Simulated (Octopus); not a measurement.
# SiBr4 (SMILES Br[Si](Br)(Br)Br): a chain of runs

We compute energy and gradient (PZ81 LDA), then the response to a field (PZ81 LDA) of SiBr4. 

The calculation is run with Octopus 16.4.

9 further runs of the same task are left out: 9 set aside as unsound or not needed.

## (1) The molecule

The species is SiBr4 (5 atoms), meant as a singlet with charge 0. SMILES: `Br[Si](Br)(Br)Br`. The coordinates come from a PBE0-D4/def2-TZVP relaxation.

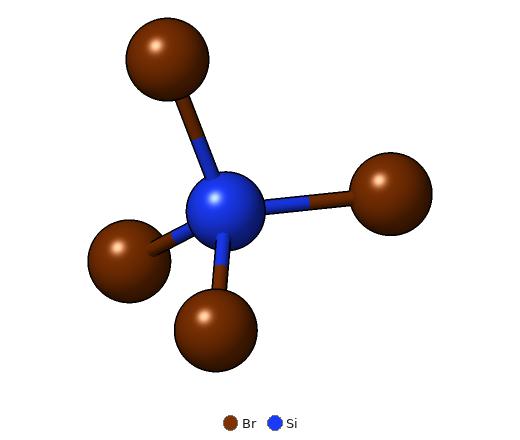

Viewed from a chosen angle; bromine brown, silicon blue.

## (2) Energy and gradient at PZ81 LDA (scalar, in the pseudopotentials, hgh_lda potentials, box margin 3.49998 angstrom, extra states 0, grid spacing 0.189975 angstrom, mix field default) (run 1)

The input, geometry.xyz:

```xyz
5

Br    -1.198808     0.110362     1.834032
Si     0.000022     0.000002    -0.000088
Br     1.838652    -1.129928     0.395132
Br    -1.155228    -1.008378    -1.569208
Br     0.515362     2.027942    -0.659868
```

Started as:

```
$ OMP_NUM_THREADS=1 octopus > gs.log
```

Standard output:

```text
Version                : 16.4
************************** Calculation Mode **************************
Input: [CalculationMode = gs]
Input: [SpinComponents = unpolarized]
******************************* Space ********************************
Octopus will run in 3 dimension(s).
Octopus will treat the system as periodic in 0 dimension(s).
Input: [AllElectronType = no]
Input: [PseudopotentialSet = hgh_lda]
Reading Coordinates from geometry.xyz
****************************** Species *******************************
  Species 'Br'
    type             : pseudopotential
    file format      : HGH
    valence charge   : 7.0
    atomic number    :  35
    form on file     : kleinman-bylander
    lmax             : 2
    llocal           : -1
    projectors per l : 3
    total projectors : 9
    application form : kleinman-bylander
    orbitals         :  4
    bound orbitals   :  4
  Species 'Si'
    type             : pseudopotential
    file format      : HGH
    valence charge   : 4.0
    atomic number    :  14
    form on file     : kleinman-bylander
    lmax             : 1
    llocal           : -1
    projectors per l : 3
    total projectors : 6
    application form : kleinman-bylander
    orbitals         :  4
    bound orbitals   :  4
***************************** Symmetries *****************************
Symmetry elements : (sigma)
Symmetry group    : Cs
Input: [CurvMethod = curv_affine]
Input: [DerivativesStencil = stencil_star]
Input: [SmearingFunction = semiconducting]
Input: [SymmetrizeDensity = no]
******************************* States *******************************
Total electronic charge  =       32.000
Number of states         =       16
States block-size        =        4
************************** Parallelization ***************************
Info: Octopus will run in *serial*
******************************** Grid ********************************
Simulation Box:
  Type = minimum
  Radius  [A] =   3.500
Main mesh:
  Spacing [A] = ( 0.190, 0.190, 0.190)    volume/point [A^3] =      0.00686
  # inner mesh =      70932
  # total mesh =     105366
  Grid Cutoff [eV] =  1041.913059    Grid Cutoff [Ry] =    76.579204
Input: [StatesPack = yes]
Input: [StatesOrthogonalization = cholesky_serial]
**************************** Theory Level ****************************
Input: [TheoryLevel = kohn_sham]
Exchange-correlation:
  Exchange
    Slater exchange (LDA)
  Correlation
    Perdew & Zunger (Modified) (LDA)
****************************** Hartree *******************************
Input: [DressedOrbitals = no]
The chosen Poisson solver is 'interpolating scaling functions'
Input: [FilterPotentials = filter_TS]
Info: Pseudopotential for Br
  Radii for localized parts:
    local part     =  0.0 A
    non-local part =  1.6 A
    orbitals       =  4.4 A
Info: Pseudopotential for Si
  Radii for localized parts:
    local part     =  1.0 A
    non-local part =  1.3 A
    orbitals       =  5.7 A
Input: [RelativisticCorrection = non_relativistic]
Input: [DFTULevel = dft_u_none]
Input: [MagneticConstrain = 0]
****************** Approximate memory requirements *******************
Mesh
  global  :       0.8 MiB
  local   :       3.2 MiB
  total   :       4.0 MiB
States
  real    :      12.9 MiB (par_kpoints + par_states + par_domains)
  complex :      25.7 MiB (par_kpoints + par_states + par_domains)
Info: Generating external potential
      done.
Input: [InteractionTiming = timing_exact]
Info: Octopus initialization completed.
Info: Starting calculation mode.
Info: Allocating ground state wave-functions
      Block       1 contains       4 states:       1 -       4
      Block       2 contains       4 states:       5 -       8
      Block       3 contains       4 states:       9 -      12
      Block       4 contains       4 states:      13 -      16
Info: Ground-state allocation done.
**************************** Eigensolver *****************************
Input: [Eigensolver = cg]
Input: [Preconditioner = pre_filter]
Input: [PreconditionerFilterFactor = 0.5000]
Input: [SubspaceDiagonalization = standard]
Input: [MixField = potential] (what to mix during SCF cycles)
Input: [MixingScheme = broyden]
Info: Mixing uses    4 steps and restarts after   20 steps.
Input: [LCAOStart = lcao_states]
Input: [LCAOScaleFactor = 1.000]
Input: [LCAOMaximumOrbitalRadius = 10.58 A]
Info: Double-precision storage for     4 extra orbitals will be allocated.
Info: Unnormalized total charge =     31.989048
Info: Renormalized total charge =     32.000000
Info: Setting up Hamiltonian.
Info: Performing initial LCAO calculation with     20 orbitals.
Info: Getting Hamiltonian matrix elements.
Eigenvalues [eV]
 #st  Spin   Eigenvalue      Occupation
   1   --   -22.139599       2.000000
   2   --   -21.269458       2.000000
   3   --   -21.269107       2.000000
   4   --   -21.268864       2.000000
   5   --   -13.597246       2.000000
   6   --   -10.543543       2.000000
   7   --   -10.543092       2.000000
   8   --   -10.542721       2.000000
   9   --    -8.818947       2.000000
  10   --    -8.818330       2.000000
  11   --    -8.526747       2.000000
  12   --    -8.526525       2.000000
  13   --    -8.526195       2.000000
  14   --    -8.066714       2.000000
  15   --    -8.066573       2.000000
  16   --    -8.066442       2.000000
Info: Ground-state restart information will be written to 'restart/gs'.
Info: SCF using real wavefunctions.
Info: Starting SCF iteration.
*********************** SCF CYCLE ITER #    1 ************************
 etot  = -1.59321742E+03 abs_ev   =  6.24E+00 rel_ev   =  1.55E-02
 ediff =        5.85E+01 abs_dens =  2.38E+00 rel_dens =  7.43E-02
Converged eigenvectors: 0
#  State  Eigenvalue [eV]  Occupation    Error
      1      -22.252132    2.000000   ( 3.1E-02)
      2      -21.355854    2.000000   ( 2.0E-02)
      3      -21.355464    2.000000   ( 2.0E-02)
      4      -21.355205    2.000000   ( 2.0E-02)
      5      -13.911766    2.000000   ( 5.4E-02)
      6      -10.886208    2.000000   ( 4.2E-02)
      7      -10.886092    2.000000   ( 4.2E-02)
      8      -10.885925    2.000000   ( 4.4E-02)
      9       -9.065155    2.000000   ( 3.1E-02)
     10       -9.065018    2.000000   ( 3.2E-02)
     11       -8.779790    2.000000   ( 3.9E-02)
     12       -8.779742    2.000000   ( 3.9E-02)
     13       -8.779533    2.000000   ( 3.9E-02)
     14       -8.117100    2.000000   ( 2.2E-02)
     15       -8.116940    2.000000   ( 2.3E-02)
     16       -8.116861    2.000000   ( 2.2E-02)
                                                                     ^
*********************** SCF CYCLE ITER #    2 ************************
 etot  = -1.60850073E+03 abs_ev   =  4.14E+00 rel_ev   =  1.04E-02
 ediff =        5.62E-01 abs_dens =  1.01E+00 rel_dens =  3.16E-02
Converged eigenvectors: 0
#  State  Eigenvalue [eV]  Occupation    Error
      1      -22.146943    2.000000   ( 5.4E-03)
      2      -21.146590    2.000000   ( 3.6E-03)
      3      -21.146174    2.000000   ( 3.6E-03)
      4      -21.145869    2.000000   ( 3.6E-03)
      5      -14.047735    2.000000   ( 9.4E-03)
      6      -10.897787    2.000000   ( 8.5E-03)
      7      -10.897695    2.000000   ( 8.5E-03)
      8      -10.897590    2.000000   ( 8.3E-03)
      9       -8.892237    2.000000   ( 5.4E-03)
     10       -8.892043    2.000000   ( 6.0E-03)
     11       -8.622770    2.000000   ( 7.2E-03)
     12       -8.622700    2.000000   ( 7.1E-03)
     13       -8.622530    2.000000   ( 7.2E-03)
     14       -7.887656    2.000000   ( 4.7E-03)
     15       -7.887534    2.000000   ( 4.8E-03)
     16       -7.887405    2.000000   ( 4.8E-03)
                                                                     ^
[eigenvalue tables of the cycles between left out]
*********************** SCF CYCLE ITER #    3 ************************
 etot  = -1.60338402E+03 abs_ev   =  3.65E+00 rel_ev   =  9.23E-03
 ediff =        1.88E-01 abs_dens =  8.82E-02 rel_dens =  2.76E-03
*********************** SCF CYCLE ITER #    4 ************************
 etot  = -1.56473644E+03 abs_ev   =  1.82E+01 rel_ev   =  4.83E-02
 ediff =        1.42E+00 abs_dens =  7.62E-01 rel_dens =  2.38E-02
*********************** SCF CYCLE ITER #    5 ************************
 etot  = -1.56813265E+03 abs_ev   =  2.10E+00 rel_ev   =  5.53E-03
 ediff =        1.25E-01 abs_dens =  1.64E-01 rel_dens =  5.13E-03
*********************** SCF CYCLE ITER #    6 ************************
 etot  = -1.57718888E+03 abs_ev   =  3.45E+00 rel_ev   =  9.02E-03
 ediff =        3.33E-01 abs_dens =  2.53E-01 rel_dens =  7.91E-03
*********************** SCF CYCLE ITER #    7 ************************
 etot  = -1.58389477E+03 abs_ev   =  2.37E+00 rel_ev   =  6.16E-03
 ediff =        2.46E-01 abs_dens =  1.65E-01 rel_dens =  5.14E-03
*********************** SCF CYCLE ITER #    8 ************************
 etot  = -1.57879298E+03 abs_ev   =  2.34E+00 rel_ev   =  6.10E-03
 ediff =        1.87E-01 abs_dens =  1.15E-01 rel_dens =  3.59E-03
*********************** SCF CYCLE ITER #    9 ************************
 etot  = -1.57768974E+03 abs_ev   =  1.71E-01 rel_ev   =  4.45E-04
 ediff =        4.05E-02 abs_dens =  4.82E-02 rel_dens =  1.51E-03
*********************** SCF CYCLE ITER #   10 ************************
 etot  = -1.57779581E+03 abs_ev   =  1.06E-01 rel_ev   =  2.76E-04
 ediff =        3.90E-03 abs_dens =  2.15E-03 rel_dens =  6.73E-05
*********************** SCF CYCLE ITER #   11 ************************
 etot  = -1.57917320E+03 abs_ev   =  5.90E-01 rel_ev   =  1.54E-03
 ediff =        5.06E-02 abs_dens =  3.50E-02 rel_dens =  1.10E-03
*********************** SCF CYCLE ITER #   12 ************************
 etot  = -1.57922046E+03 abs_ev   =  2.10E-02 rel_ev   =  5.46E-05
 ediff =        1.74E-03 abs_dens =  6.34E-03 rel_dens =  1.98E-04
*********************** SCF CYCLE ITER #   13 ************************
 etot  = -1.57852619E+03 abs_ev   =  3.11E-01 rel_ev   =  8.12E-04
 ediff =        2.55E-02 abs_dens =  1.65E-02 rel_dens =  5.15E-04
*********************** SCF CYCLE ITER #   14 ************************
 etot  = -1.57838929E+03 abs_ev   =  1.92E-02 rel_ev   =  5.02E-05
 ediff =        5.03E-03 abs_dens =  4.97E-03 rel_dens =  1.55E-04
*********************** SCF CYCLE ITER #   15 ************************
 etot  = -1.57840938E+03 abs_ev   =  2.89E-02 rel_ev   =  7.55E-05
 ediff =        7.38E-04 abs_dens =  7.51E-04 rel_dens =  2.35E-05
*********************** SCF CYCLE ITER #   16 ************************
 etot  = -1.57844484E+03 abs_ev   =  1.64E-02 rel_ev   =  4.29E-05
 ediff =        1.30E-03 abs_dens =  7.98E-04 rel_dens =  2.49E-05
*********************** SCF CYCLE ITER #   17 ************************
 etot  = -1.57845563E+03 abs_ev   =  3.92E-03 rel_ev   =  1.02E-05
 ediff =        3.97E-04 abs_dens =  2.75E-04 rel_dens =  8.58E-06
*********************** SCF CYCLE ITER #   18 ************************
 etot  = -1.57844533E+03 abs_ev   =  5.07E-03 rel_ev   =  1.32E-05
 ediff =        3.78E-04 abs_dens =  2.17E-04 rel_dens =  6.78E-06
*********************** SCF CYCLE ITER #   19 ************************
 etot  = -1.57844810E+03 abs_ev   =  1.52E-03 rel_ev   =  3.97E-06
 ediff =        1.02E-04 abs_dens =  5.53E-05 rel_dens =  1.73E-06
*********************** SCF CYCLE ITER #   20 ************************
 etot  = -1.57844822E+03 abs_ev   =  6.92E-05 rel_ev   =  1.80E-07
 ediff =        4.68E-06 abs_dens =  4.60E-06 rel_dens =  1.44E-07
*********************** SCF CYCLE ITER #   21 ************************
 etot  = -1.57844781E+03 abs_ev   =  1.93E-04 rel_ev   =  5.03E-07
 ediff =        1.52E-05 abs_dens =  9.22E-06 rel_dens =  2.88E-07
*********************** SCF CYCLE ITER #   22 ************************
 etot  = -1.57844785E+03 abs_ev   =  2.49E-05 rel_ev   =  6.50E-08
 ediff =        1.57E-06 abs_dens =  1.23E-06 rel_dens =  3.84E-08
Converged eigenvectors: 0
#  State  Eigenvalue [eV]  Occupation    Error
      1      -21.534977    2.000000   ( 9.5E-08)
      2      -20.590649    2.000000   ( 8.5E-08)
      3      -20.590186    2.000000   ( 5.7E-08)
      4      -20.589735    2.000000   ( 4.4E-08)
      5      -13.588140    2.000000   ( 8.7E-08)
      6      -10.421634    2.000000   ( 4.2E-08)
      7      -10.421507    2.000000   ( 1.6E-07)
      8      -10.421358    2.000000   ( 1.2E-07)
      9       -8.392130    2.000000   ( 2.9E-08)
     10       -8.392027    2.000000   ( 2.3E-08)
     11       -8.141519    2.000000   ( 6.6E-08)
     12       -8.141446    2.000000   ( 3.3E-08)
     13       -8.141278    2.000000   ( 1.2E-07)
     14       -7.417463    2.000000   ( 8.3E-08)
     15       -7.417284    2.000000   ( 7.2E-08)
     16       -7.417216    2.000000   ( 4.4E-08)
                                                                     ^
*********************** SCF CYCLE ITER #   23 ************************
 etot  = -1.57844790E+03 abs_ev   =  2.04E-05 rel_ev   =  5.34E-08
 ediff =        1.73E-06 abs_dens =  1.11E-06 rel_dens =  3.47E-08
Converged eigenvectors: 0
#  State  Eigenvalue [eV]  Occupation    Error
      1      -21.534977    2.000000   ( 5.0E-08)
      2      -20.590650    2.000000   ( 5.6E-08)
      3      -20.590187    2.000000   ( 3.8E-08)
      4      -20.589736    2.000000   ( 3.3E-08)
      5      -13.588141    2.000000   ( 5.8E-08)
      6      -10.421634    2.000000   ( 2.8E-08)
      7      -10.421507    2.000000   ( 6.2E-08)
      8      -10.421358    2.000000   ( 6.9E-08)
      9       -8.392131    2.000000   ( 1.8E-08)
     10       -8.392028    2.000000   ( 1.5E-08)
     11       -8.141520    2.000000   ( 4.4E-08)
     12       -8.141446    2.000000   ( 2.4E-08)
     13       -8.141279    2.000000   ( 3.7E-08)
     14       -7.417464    2.000000   ( 5.8E-08)
     15       -7.417284    2.000000   ( 5.0E-08)
     16       -7.417216    2.000000   ( 3.4E-08)
                                                                     ^
Info: SCF converged in   23 iterations
** Warning:
**   Some of the states are not fully converged!
Info: Number of matrix-vector products:       2696
Octopus emitted 1 warning.
```

Run time: 73 s. Hardware: 1 thread of Intel Xeon at 2.50GHz (Skylake/Cascade Lake), shared host; peak memory 0.1 GiB.

(Part 1 of 2 ends here.)
